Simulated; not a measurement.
# MgAs3: one candidate structure

Aim: relax MgAs3 from this start, TiAl3 (D0_22) type (I4/mmm, No. 139), and see where it ends.

Computed with an electronic-structure code (DFT PBE, scalar-relativistic, plane waves, PAW, unless a step's input says otherwise).

## Step 1: The system as given

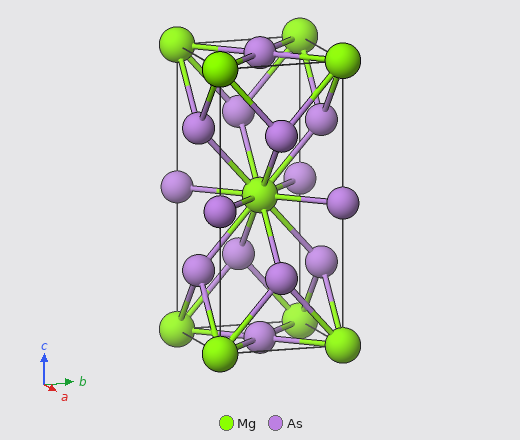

The starting structure, seen slightly off an axis (magnesium green, arsenic purple). Atoms on the faces are drawn again on the opposite ones. The cell drawn here is the conventional one.

As a file:

```cif
data_structure
_symmetry_space_group_name_H-M 'I4/mmm'
_symmetry_Int_Tables_number 139
_cell_length_a 4.1770
_cell_length_b 4.1770
_cell_length_c 9.3304
_cell_angle_alpha 90.000
_cell_angle_beta 90.000
_cell_angle_gamma 90.000
_cell_volume 162.79
loop_
_atom_site_label
_atom_site_type_symbol
_atom_site_symmetry_multiplicity
_atom_site_Wyckoff_symbol
_atom_site_fract_x
_atom_site_fract_y
_atom_site_fract_z
_atom_site_occupancy
Mg1 Mg 2 a 0.00000 0.00000 0.00000 1
As1 As 2 b 0.50000 0.50000 0.00000 1
As2 As 4 d 0.50000 0.00000 0.25000 1
```

## Step 2: A first look at the start

input.yaml

```yaml
crystal:
  lattice:
    - [-2.0884970056, 2.0884970056, 4.6652140905]
    - [2.0884970056, -2.0884970056, 4.6652140905]
    - [2.0884970056, 2.0884970056, -4.6652140905]
  atoms:
    - { symbol: Mg, position: [0.0, 0.0, 0.0] }
    - { symbol: As, position: [0.5, 0.5, 0.0] }
    - { symbol: As, position: [0.25, 0.75, 0.5] }
    - { symbol: As, position: [0.75, 0.25, 0.5] }
basis:
  ecutwfc: 420
kpoints:
  mp_grid: { grid: [6, 6, 6] }
hamiltonian:
  xc: pbe
scf:
  occupations: { method: gaussian, width: 0.1 }
  lower_state_search: "off"
output:
  forces: true
  stress: true
  eigenvalues: true
```

Run with:

```console
dft run input.yaml --threads 1 --pin off --max-ram 2560MiB --backend cpu --events-out ev --progress --plain --runs-dir out
```

Output, shortened:

```text
[...]
SCF converged after 7 iterations
Free energy (F): -16491.649445 eV
[...]
E sigma→0 (E₀):  -16491.641567 eV
Entropy (-TS):   -0.015757 eV (-3.939 meV/atom)
Fermi energy:    10.287701 eV
[...]
--- Forces (eV/Å), atoms counted from 1 ---
  atom   1  Mg     0.00000000     0.00000000     0.00000000
  atom   2  As    -0.00000000    -0.00000000     0.00000000
  atom   3  As     0.00000000    -0.00000000     0.00000000
  atom   4  As    -0.00000000    -0.00000000    -0.00000000
[...]
--- Stress (GPa, compression-positive) ---
       -2.938299       0.000000       0.000000
        0.000000      -2.938299      -0.000000
        0.000000      -0.000000      -2.213497
  P = ⅓ Tr σ = -2.6967 GPa (-26.967 kbar)
--- Band table (eV; the first three rows and the last of 30) ---
[...]
```

Wall time 4.7 s (1 thread of Arm Neoverse V2, shared host); peak memory 0.38 GiB.

From the probe: pressure -2.7 GPa, largest force 0.00 eV/Å, gap on this mesh none (metal). By this gap the next run takes a mesh of 16×16×16.

## Step 3: The relaxation

Changes to input.yaml since step 2:

```diff
@@ -13,3 +13,3 @@
 kpoints:
-  mp_grid: { grid: [6, 6, 6] }
+  mp_grid: { grid: [16, 16, 16] }
 hamiltonian:
@@ -18,3 +18,2 @@
   occupations: { method: gaussian, width: 0.1 }
-  lower_state_search: "off"
 output:
@@ -23 +22,6 @@
   eigenvalues: true
+relax:
+  adjacent_minimum: "off"
+  f_tol: 0.01
+  max_steps: 80
+  cell: { stress_tol: 0.05 }
```

Run with:

```console
dft run input.yaml --threads 1 --pin off --max-ram 2560MiB --backend cpu --events-out ev --progress --plain --runs-dir out
```

Output:

```text
Warning: RAYON_NUM_THREADS=1 ignored (pool sized by the plan → 1); use --threads N
Engine: dft, aarch64-unknown-linux-gnu
Pseudopotentials: kind: paw
Pseudopotential: Mg, paw, valence charge 10, recommended cutoff 420 eV (normal), Mg.paw
Pseudopotential: As, paw, valence charge 15, recommended cutoff 420 eV (normal), As.paw
Functional definition: PBE
  parameter kappa = 0.804
  parameter beta = 0.06672455060314922
  exchange = pbe_x(kappa = kappa, mu = beta*pi^2/3)
  correlation = pbe_c(beta = beta)
Crystal: 4 atoms, lattice volume = 81.395 Å³
Basis set: ecut = 420 eV, 1555 PW (Γ), exchange–correlation on 80×80×80 points (8 copies of the dense FFT grid, shifted against one another)
Bands: 33, of which v1, the nominal top of the filled ones, is band 28 counted from 1 (27 counted from 0)
Symmetry: 16 space group operations
Space group: I4/mmm (ITA 139), of the structure as read, at distance tolerance 4.3e-5 Å
k-points: 349 of 4096
Non-local potential: Mg, projectors of the file, l = 0: 3, l = 1: 2, l = 2: 1
Non-local potential: As, projectors of the file, l = 0: 2, l = 1: 2, l = 2: 3, l = 3: 1
PAW form: soft (Blöchl's): semilocal exchange-correlation on the pseudo side does not see the compensation charge
PAW one-centre angular grid: Mg, 110 points (default); XC on 64 Gauss nodes
PAW one-centre angular grid: As, 590 points (default); XC on 64 Gauss nodes
Initial density: superposition of atomic densities (neutral atoms: chi_scale 0, normalization atom), corrected by the library's trained network
Initial wavefunctions: pseudopotential atomic-orbital guess
Functional: x = pbe(κ = 0.804, μ = 0.2195149727645171), c = pbe(β = 0.06672455060314922)
SCF iter   1: F=—  HF=-16491.671379 eV  |F-HF|=—  |Δ(HF+E_count)|=         —  Δρ=2.78e-3  dr2=7.69e-3  ethr=1.77e-3  ⟨swp⟩=5.7  Hψ=43648  notcnv=0
preconditioner: auto → Kerker (q_TF=auto, 2.556 Å⁻¹)  [metal: Δε(μ)=0.016 eV  Ē_g=8.256 eV  σ=0.100 eV  W_gap=0.09  n_scr=30 (ndim 8)  ℏωp=17.0 eV  f_vac=0.000  D(μ)=2.54/eV (n_scr^D=14)]
SCF iter   2: F=—  HF=-16491.668775 eV  |F-HF|=—  |Δ(HF+E_count)|=   2.60e-3  Δρ=1.59e-3  dr2=2.49e-3  ethr=1.40e-5  ⟨swp⟩=2.0  Hψ=19699  notcnv=0
SCF iter   3: F=—  HF=-16491.668319 eV  |F-HF|=—  |Δ(HF+E_count)|=   4.56e-4  Δρ=3.10e-4  dr2=1.29e-4  ethr=4.52e-6  ⟨swp⟩=2.0  Hψ=16399  notcnv=0
SCF iter   4: F=—  HF=-16491.668250 eV  |F-HF|=—  |Δ(HF+E_count)|=   6.88e-5  Δρ=1.50e-4  dr2=3.35e-5  ethr=2.34e-7  ⟨swp⟩=2.0  Hψ=16425  notcnv=0
SCF iter   5: F=—  HF=-16491.668251 eV  |F-HF|=—  |Δ(HF+E_count)|=   5.20e-7  Δρ=5.14e-5  dr2=3.23e-6  ethr=6.10e-8  ⟨swp⟩=2.2  Hψ=17279  notcnv=0
SCF iter   6: F=—  HF=-16491.668250 eV  |F-HF|=—  |Δ(HF+E_count)|=   5.84e-7  Δρ=2.25e-5  dr2=8.75e-7  ethr=5.88e-9  ⟨swp⟩=2.0  Hψ=20307  notcnv=0
SCF iter   7: F=-16491.668250 eV  HF=-16491.668250 eV  |F-HF|=9.85e-9  |Δ(HF+E_count)|=   3.91e-7  Δρ=1.02e-5  dr2=8.00e-8  ethr=1.82e-10  ⟨swp⟩=5.7  Hψ=53787  notcnv=0
SCF 1 converged in 7 iterations: F = -16491.668250 eV  dr2 = 8.00e-8
relax step   1: F+E_penalty+E_count = -16491.66824959 eV  Δ(F+E_penalty+E_count) = +0.000e0 eV  max|allowed force component| = 7.589e-19 eV/Å  Δτ_max = 0.0000 Å  P = -2.734 GPa  Ω = 81.395 Å³  (7 SCF iters, dr2 threshold 1.00e-7 eV, accepted)
Crystal: 4 atoms, lattice volume = 76.383 Å³
Basis set: ecut = 420 eV, 1491 PW (Γ), exchange–correlation on 80×80×80 points (8 copies of the dense FFT grid, shifted against one another)
Initial density: handed on by an earlier stage of this run
Initial wavefunctions: those handed on with the density
iter 1 solved again at ethr=4.52e-5 eV; its pass at ethr=3.10e-3 eV (dr2=2.49e-2 eV) is discarded
SCF iter   1: F=—  HF=-16491.718970 eV  |F-HF|=—  |Δ(HF+E_count)|=         —  Δρ=3.22e-3  dr2=2.49e-2  ethr=4.52e-5  ⟨swp⟩=1.4  Hψ=53441  notcnv=0
preconditioner: auto → Kerker (q_TF=auto, 2.583 Å⁻¹)  [metal: Δε(μ)=0.004 eV  Ē_g=8.584 eV  σ=0.100 eV  W_gap=0.02  n_scr=30 (ndim 8)  ℏωp=17.5 eV  f_vac=0.000  D(μ)=2.64/eV (n_scr^D=14)]
SCF iter   2: F=—  HF=-16491.714880 eV  |F-HF|=—  |Δ(HF+E_count)|=   4.09e-3  Δρ=1.84e-3  dr2=8.32e-3  ethr=4.52e-5  ⟨swp⟩=1.1  Hψ=11545  notcnv=0
SCF iter   3: F=—  HF=-16491.712970 eV  |F-HF|=—  |Δ(HF+E_count)|=   1.91e-3  Δρ=5.59e-4  dr2=6.92e-4  ethr=1.51e-5  ⟨swp⟩=2.6  Hψ=17444  notcnv=0
SCF iter   4: F=—  HF=-16491.712717 eV  |F-HF|=—  |Δ(HF+E_count)|=   2.54e-4  Δρ=3.18e-4  dr2=1.39e-4  ethr=1.26e-6  ⟨swp⟩=2.0  Hψ=19636  notcnv=0
SCF iter   5: F=—  HF=-16491.712682 eV  |F-HF|=—  |Δ(HF+E_count)|=   3.44e-5  Δρ=9.46e-5  dr2=9.44e-6  ethr=2.54e-7  ⟨swp⟩=2.0  Hψ=14533  notcnv=0
SCF iter   6: F=—  HF=-16491.712681 eV  |F-HF|=—  |Δ(HF+E_count)|=   9.19e-7  Δρ=2.76e-5  dr2=5.48e-7  ethr=1.72e-8  ⟨swp⟩=2.0  Hψ=21078  notcnv=0
SCF iter   7: F=-16491.712681 eV  HF=-16491.712681 eV  |F-HF|=4.47e-8  |Δ(HF+E_count)|=   2.12e-9  Δρ=6.67e-6  dr2=2.84e-8  ethr=7.27e-10  ⟨swp⟩=5.2  Hψ=49986  notcnv=0
SCF 2 converged in 7 iterations: F = -16491.712681 eV  dr2 = 2.84e-8
relax step   2: F+E_penalty+E_count = -16491.71268116 eV  Δ(F+E_penalty+E_count) = -4.443e-2 eV  max|allowed force component| = 3.253e-19 eV/Å  Δτ_max = 0.0000 Å  P = +1.392 GPa  Ω = 76.383 Å³  energy of the carried Pulay correction = +5.914e-4 eV  (7 SCF iters, dr2 threshold 4.00e-7 eV, accepted)
Crystal: 4 atoms, lattice volume = 76.861 Å³
Basis set: ecut = 420 eV, 1475 PW (Γ), exchange–correlation on 80×80×80 points (8 copies of the dense FFT grid, shifted against one another)
iter 1 solved again at ethr=1.17e-5 eV; its pass at ethr=3.10e-3 eV (dr2=6.46e-3 eV) is discarded
SCF iter   1: F=—  HF=-16491.743507 eV  |F-HF|=—  |Δ(HF+E_count)|=         —  Δρ=1.76e-3  dr2=6.47e-3  ethr=1.17e-5  ⟨swp⟩=1.0  Hψ=60548  notcnv=0
preconditioner: auto → Kerker (q_TF=auto, 2.580 Å⁻¹)  [metal: Δε(μ)=0.002 eV  Ē_g=8.578 eV  σ=0.100 eV  W_gap=0.01  n_scr=30 (ndim 8)  ℏωp=17.5 eV  f_vac=0.000  D(μ)=2.31/eV (n_scr^D=14)]
SCF iter   2: F=—  HF=-16491.742478 eV  |F-HF|=—  |Δ(HF+E_count)|=   1.03e-3  Δρ=9.49e-4  dr2=1.84e-3  ethr=1.17e-5  ⟨swp⟩=1.1  Hψ=11570  notcnv=0
SCF iter   3: F=—  HF=-16491.742099 eV  |F-HF|=—  |Δ(HF+E_count)|=   3.79e-4  Δρ=2.86e-4  dr2=1.28e-4  ethr=3.35e-6  ⟨swp⟩=2.0  Hψ=16182  notcnv=0
SCF iter   4: F=—  HF=-16491.742056 eV  |F-HF|=—  |Δ(HF+E_count)|=   4.22e-5  Δρ=1.69e-4  dr2=2.96e-5  ethr=2.33e-7  ⟨swp⟩=2.0  Hψ=19698  notcnv=0
SCF iter   5: F=—  HF=-16491.742051 eV  |F-HF|=—  |Δ(HF+E_count)|=   5.23e-6  Δρ=3.88e-5  dr2=1.84e-6  ethr=5.39e-8  ⟨swp⟩=2.1  Hψ=13460  notcnv=0
SCF iter   6: F=—  HF=-16491.742051 eV  |F-HF|=—  |Δ(HF+E_count)|=   3.49e-8  Δρ=1.24e-5  dr2=1.30e-7  ethr=7.27e-10  ⟨swp⟩=6.3  Hψ=53911  notcnv=0
SCF iter   7: F=-16491.742051 eV  HF=-16491.742051 eV  |F-HF|=4.40e-9  |Δ(HF+E_count)|=   1.65e-7  Δρ=6.15e-6  dr2=3.30e-8  ethr=2.36e-10  ⟨swp⟩=4.1  Hψ=40518  notcnv=0
SCF 3 converged in 7 iterations: F = -16491.742051 eV  dr2 = 3.30e-8
relax step   3: F+E_penalty+E_count = -16491.74205096 eV  Δ(F+E_penalty+E_count) = -2.937e-2 eV  max|allowed force component| = 1.247e-18 eV/Å  Δτ_max = 0.0000 Å  P = +0.969 GPa  Ω = 76.861 Å³  energy of the carried Pulay correction = +5.289e-4 eV  (7 SCF iters, dr2 threshold 4.00e-7 eV, accepted)
[... from here on, the SCF cycles and remarks between the steps are left out ...]
relax step   4: F+E_penalty+E_count = -16491.77078221 eV  Δ(F+E_penalty+E_count) = -2.873e-2 eV  max|allowed force component| = 2.169e-30 eV/Å  Δτ_max = 0.0000 Å  P = +1.344 GPa  Ω = 76.632 Å³  energy of the carried Pulay correction = +5.516e-4 eV  (7 SCF iters, dr2 threshold 4.00e-7 eV, accepted)
relax step   5: F+E_penalty+E_count = -16491.80552280 eV  Δ(F+E_penalty+E_count) = -3.474e-2 eV  max|allowed force component| = 2.168e-19 eV/Å  Δτ_max = 0.0000 Å  P = +0.597 GPa  Ω = 78.037 Å³  energy of the carried Pulay correction = +3.710e-4 eV  (7 SCF iters, dr2 threshold 4.00e-7 eV, accepted)
relax step   6: F+E_penalty+E_count = -16491.80766093 eV  Δ(F+E_penalty+E_count) = -2.138e-3 eV  max|allowed force component| = 1.843e-18 eV/Å  Δτ_max = 0.0000 Å  P = -0.003 GPa  Ω = 78.825 Å³  energy of the carried Pulay correction = +2.752e-4 eV  (5 SCF iters, dr2 threshold 4.00e-7 eV, accepted)
relax step   7: F+E_penalty+E_count = -16491.80787709 eV  Δ(F+E_penalty+E_count) = -2.162e-4 eV  max|allowed force component| = 7.589e-19 eV/Å  Δτ_max = 0.0000 Å  P = -0.054 GPa  Ω = 78.952 Å³  energy of the carried Pulay correction = +2.591e-4 eV  (6 SCF iters, dr2 threshold 4.86e-8 eV, accepted)
relax step   8: F+E_penalty+E_count = -16491.80793402 eV  Δ(F+E_penalty+E_count) = -5.693e-5 eV  max|allowed force component| = 1.301e-18 eV/Å  Δτ_max = 0.0000 Å  P = -0.001 GPa  Ω = 78.938 Å³  energy of the carried Pulay correction = +2.602e-4 eV  (7 SCF iters, dr2 threshold 1.91e-8 eV, accepted)
relax step   9: F+E_penalty+E_count = -16491.80882105 eV  Δ(F+E_penalty+E_count) = -8.870e-4 eV  max|allowed force component| = 1.518e-18 eV/Å  Δτ_max = 0.0000 Å  P = +0.032 GPa  Ω = 78.938 Å³  stress off target by 9.15e-2 GPa  SCF on the basis re-selected at this cell (its energy is not comparable with the rows above)  (6 SCF iters)
relax step  10: F+E_penalty+E_count = -16491.80887456 eV  Δ(F+E_penalty+E_count) = -5.350e-5 eV  max|allowed force component| = 1.193e-18 eV/Å  Δτ_max = 0.0000 Å  P = -0.008 GPa  Ω = 79.046 Å³  energy of the carried Pulay correction = -1.568e-5 eV  (6 SCF iters, dr2 threshold 2.09e-8 eV, accepted)
iter 1 solved again at ethr=1.78e-8 eV; its pass at ethr=3.10e-3 eV (dr2=9.80e-6 eV) is discarded
SCF iter   1: F=—  HF=-16491.808902 eV  |F-HF|=—  |Δ(HF+E_count)|=         —  Δρ=1.53e-5  dr2=5.32e-9  ethr=1.78e-8  ⟨swp⟩=3.6  Hψ=76028  notcnv=0
preconditioner: auto → Kerker (q_TF=auto, 2.568 Å⁻¹)  [metal: Δε(μ)=0.001 eV  Ē_g=8.538 eV  σ=0.100 eV  W_gap=0.01  n_scr=24 (ndim 8)  ℏωp=17.2 eV  f_vac=0.000  D(μ)=2.23/eV (n_scr^D=10)]
SCF iter   2: F=—  HF=-16491.808891 eV  |F-HF|=—  |Δ(HF+E_count)|=   1.15e-5  Δρ=7.78e-6  dr2=1.63e-9  ethr=9.66e-12  ⟨swp⟩=3.1  Hψ=27244  notcnv=0
SCF iter   3: F=—  HF=-16491.808891 eV  |F-HF|=—  |Δ(HF+E_count)|=   2.65e-7  Δρ=2.20e-6  dr2=2.71e-10  ethr=2.97e-12  ⟨swp⟩=2.0  Hψ=20328  notcnv=0
SCF iter   4: F=-16491.808891 eV  HF=-16491.808891 eV  |F-HF|=2.11e-10  |Δ(HF+E_count)|=   2.20e-8  Δρ=2.68e-7  dr2=2.99e-11  ethr=1.00e-12  ⟨swp⟩=3.5  Hψ=44760  notcnv=0
SCF 11 converged in 4 iterations: F = -16491.808891 eV  dr2 = 2.99e-11
relax step  11: F+E_penalty+E_count = -16491.80889103 eV  Δ(F+E_penalty+E_count) = -1.647e-5 eV  max|allowed force component| = 4.337e-19 eV/Å  Δτ_max = 0.0000 Å  P = -0.007 GPa  Ω = 79.046 Å³  stress off target by 8.69e-3 GPa  SCF on the basis re-selected at this cell (its energy is not comparable with the rows above)  (4 SCF iters)
basis re-selected at this cell: Δ(F+E_penalty+E_count) = -1.647e-5 eV, ΔP = +0.000 GPa vs the last step (what re-selecting the basis moved, of the pressure what is left beyond the Pulay correction that the steps carried, after the strain that the cell walked since its last selection, with what the two solves' SCF thresholds leave and, on support functions, any second-order correction that the steps lacked; it is no measure of the basis error at this ecutwfc). This SCF's stress stands 8.69e-3 GPa from its target on what of the cell is left free (relax.cell.stress_tol is 5.00e-2 GPa) and its largest allowed force component is 4.34e-19 eV/Å (relax.f_tol is 1.00e-2 eV/Å): within both
SCF converged after 4 iterations
Free energy (F): -16491.808891 eV
Harris-Foulkes:  -16491.808891 eV  (|F-HF|=2.11e-10)
Internal energy: -16491.797724 eV  (E = F + TS)
E sigma→0 (E₀):  -16491.803308 eV
Entropy (-TS):   -0.011167 eV (-2.792 meV/atom)
Fermi energy:    10.561956 eV
--- Per-component energies (eV) ---
  E_band       = -1004.335379
  E_kinetic    = 382.724779
  E_local      = -6196.143557  (includes V_loc(G=0)·N_el)
  E_nonlocal   = -1917.697831
  E_hartree    = 3165.277647
  E_xc         = -266.836904
  E_vxc        = -275.275962  (∫ρ·V_xc dr)
  E_paw        = -5795.614368  (= ΣΔE_a)
  E_vpaw       = 671.501965  (= ΣTr[D̂ρ^β])
  E_aug_tail   = 0.000022  (compensation charges beyond the density's cutoff)
  E_ewald      = -5863.507512
  E_smearing   = -0.011167  (= −TS)
  E_closure    = -0.000000  (closes the sum)
  Σ components = -16491.808891   (vs F -16491.808891, Δ=0.00e0)
--- Forces (eV/Å), atoms counted from 1 ---
  atom   1  Mg     0.00000000    -0.00000000    -0.00000000
  atom   2  As     0.00000000     0.00000000     0.00000000
  atom   3  As     0.00000000    -0.00000000     0.00000000
  atom   4  As    -0.00000000     0.00000000     0.00000000
  max |Σ_I F_I| component: 1.58e-30 eV/Å
--- Stress (GPa, compression-positive) ---
       -0.008692       0.000000      -0.000000
        0.000000      -0.008692      -0.000000
        0.000000      -0.000000      -0.004807
  P = ⅓ Tr σ = -0.0074 GPa (-0.074 kbar)
--- Band table (eV; the first three rows and the last of 349) ---
  k-point 0: bands = ["-65.8602", "-32.6410", "-32.6015", "-32.6015", "-25.5893", "-25.5575", "-25.5550", "-25.5442", "-25.5442", "-25.5234", "-25.5234", "-25.5166", "-25.5091", "-25.4764", "-24.9729", "-24.9367", "-24.9367", "-24.8539", "-24.8452", "-3.5015", "0.4558", "3.2060", "4.8588", "7.1411", "7.1411", "9.3362", "9.3362", "10.5696", "11.7983", "11.8028", "14.8390", "14.8390", "16.1437"]
  k-point 1: bands = ["-65.8602", "-32.6410", "-32.6015", "-32.6015", "-25.5872", "-25.5566", "-25.5540", "-25.5443", "-25.5433", "-25.5243", "-25.5233", "-25.5174", "-25.5098", "-25.4785", "-24.9728", "-24.9367", "-24.9367", "-24.8539", "-24.8451", "-3.4330", "0.4860", "2.9368", "4.9252", "6.9558", "7.5571", "8.8571", "9.0084", "11.0644", "12.0331", "12.2647", "13.9504", "14.9051", "16.1497"]
  k-point 2: bands = ["-65.8601", "-32.6410", "-32.6017", "-32.6017", "-25.5820", "-25.5536", "-25.5513", "-25.5446", "-25.5409", "-25.5269", "-25.5231", "-25.5201", "-25.5121", "-25.4843", "-24.9727", "-24.9367", "-24.9367", "-24.8539", "-24.8448", "-3.2288", "0.5702", "2.3491", "5.1161", "6.5216", "8.1062", "8.4041", "8.5825", "11.8150", "12.2169", "12.5522", "13.3246", "15.0969", "16.2184"]
  k-point 348: bands = ["-65.8602", "-32.6410", "-32.6015", "-32.6015", "-25.5893", "-25.5574", "-25.5550", "-25.5443", "-25.5443", "-25.5234", "-25.5234", "-25.5167", "-25.5091", "-25.4763", "-24.9728", "-24.9366", "-24.9366", "-24.8539", "-24.8452", "-3.0111", "-0.9837", "3.1375", "6.7006", "6.7006", "7.7932", "9.9244", "10.5595", "10.5595", "11.6691", "12.2869", "14.9398", "14.9398", "15.0592"]
--- Relaxed structure (9 steps of the walk, 9 accepted, 2 SCFs on fresh bases) ---
  F+E_penalty+E_count = -16491.80889103 eV   max|allowed force component| = 4.337e-19 eV/Å   (the final SCF, on the basis selected at the relaxed cell)
  cell:  # Å, volume = 79.0462 Å³
    - [-1.9588812958537587, 1.9588812958537587, 5.149967960905822]
    - [1.9588812958537587, -1.9588812958537587, 5.149967960905822]
    - [1.9588812958537587, 1.9588812958537587, -5.149967960905822]
  atoms:
    - { symbol: Mg, position: [-1.1156347361048114e-35, -2.5384756393960926e-33, -2.4945393594766915e-33] }
    - { symbol: As, position: [0.5, 0.5, 1.9435783912372126e-33] }
    - { symbol: As, position: [0.25, 0.75, 0.5] }
    - { symbol: As, position: [0.75, 0.25, 0.5] }
```

It took 10 min on 1 thread of Arm Neoverse V2, shared host; peak memory 0.89 GiB.

The steps of the relaxation:

```
step  energy from step 1 (eV/cell)  largest force component (eV/Å)  pressure (GPa)  volume (Å³)
   1                        0.0000                          0.0000           -2.73        81.40
   2                       -0.0444                          0.0000            1.39        76.38
   3                       -0.0738                          0.0000            0.97        76.86
   4                       -0.1025                          0.0000            1.34        76.63
   5                       -0.1373                          0.0000            0.60        78.04
   6                       -0.1394                          0.0000            0.00        78.83
   7                       -0.1396                          0.0000           -0.05        78.95
   8                       -0.1397                          0.0000            0.00        78.94
   9                       -0.1406                          0.0000            0.03        78.94
  10                       -0.1406                          0.0000           -0.01        79.05
  11                       -0.1406                          0.0000           -0.01        79.05
```

Step 1 is the start. Steps 9, 11 each repeat the geometry before them on a plane-wave basis chosen anew, so the energy can jump there without any move.

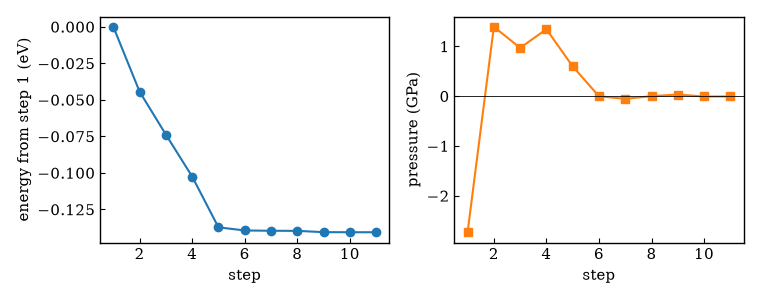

Energy and pressure along the relaxation.

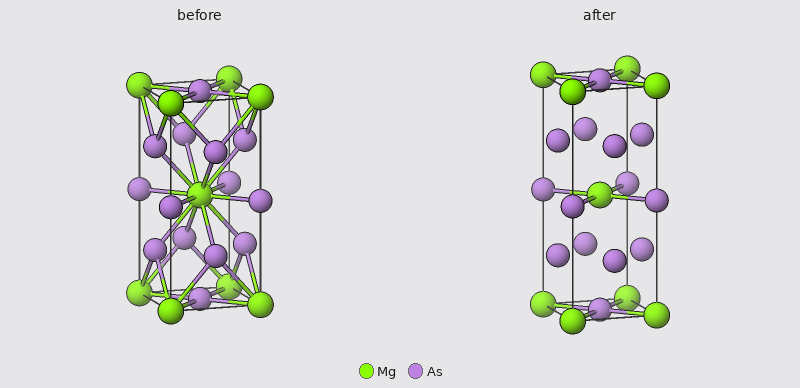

Before and after, at one scale.

Lengths and angles in the start's conventional setting:

|  | before | after | change |
| --- | --- | --- | --- |
| a (Å) | 4.177 | 3.918 | -6.2 % |
| b (Å) | 4.177 | 3.918 | -6.2 % |
| c (Å) | 9.330 | 10.300 | +10.4 % |
| volume (Å³/atom) | 20.35 | 19.76 | -2.9 % |
| shortest distance (Å) | 2.954 | 2.770 | -6.2 % |
| space group (0.01 Å) | I4/mmm | I4/mmm | same |

Forces and stress were held to the start's 16 operations: a distortion of lower symmetry was not tested.

(Continued in part 2 of 2.)
